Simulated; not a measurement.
**Run report: GeCl₃, single-point calculation**

GeCl₃, multiplicity 2, computed with HF/def2-SVP, UHF.

The geometry was optimised with wB97X-V/def2-SVP.

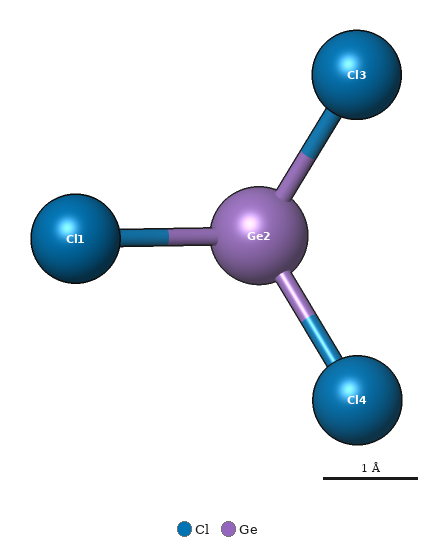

The structure (ball-and-stick view, seen on its broad side; atoms are numbered from 1 in the order of the input). Sticks mark near contacts. Bond lengths as drawn: Cl–Ge 2.15 Å.

Input file
```yaml
crystal:
  periodic: [false, false, false]
  atoms:
    - {symbol: Cl, position_ang: [-1.189194, -0.010969, 1.719728]}
    - {symbol: Ge, position_ang: [0.110712, 0.100119, 0.007582]}
    - {symbol: Cl, position_ang: [1.131550, -1.785003, -0.187128]}
    - {symbol: Cl, position_ang: [-1.105568, 0.391654, -1.744382]}
basis:
  gaussian: {orbitals: def2-SVP}
magnetization: {spin_polarized: true, initial_magnetization: 1}
hamiltonian: {xc: hf}
```

Launched with:
```bash
dft run input.yaml --threads 1 --pin off --max-ram 3480MiB --events-out events.jsonl --progress --plain --runs-dir runs
```

Log
```
Functional definition: HF
  name "HF"
  exchange = exact_x
  correlation = 0
787 factors; integrals over basis functions are off by at most 4.9e-4 eV
mean field evaluation 1: about -93966.6263 eV, gradient 1.5e1 eV
mean field evaluation 2: about -93966.6485 eV, gradient 1.5e1 eV
mean field evaluation 4: about -93968.3221 eV, gradient 2.0e0 eV
mean field evaluation 8: about -93968.3967 eV, gradient 3.8e-3 eV
mean field -93968.39671373 eV, -3453.2748851626 hartree, gradient 5.9e-5 eV, S^2 0.758556; 0 other end points of the search recorded, 0 dependent functions left out
reference -93968.39671373 eV, -3453.2748851626 hartree; 42, 41 occupied and 44, 45 virtual orbitals, 787 factors
Total energy: -93968.39671373 eV, -3453.2748851626 hartree
```

Summary

```json
{"quantity": "outcome", "value": "converged"}
{"quantity": "total energy", "value": "−3453.274885 hartree"}
{"quantity": "basis functions", "value": "86"}
{"quantity": "⟨S²⟩", "value": "0.759"}
{"quantity": "SCF solution under orbital rotations", "value": "stable"}
{"quantity": "hardware", "value": "1 thread of AMD EPYC (Zen 5), 32 GiB of memory available, shared host"}
{"quantity": "wall time", "value": "0.74 s"}
{"quantity": "peak memory", "value": "0.23 GiB"}
```
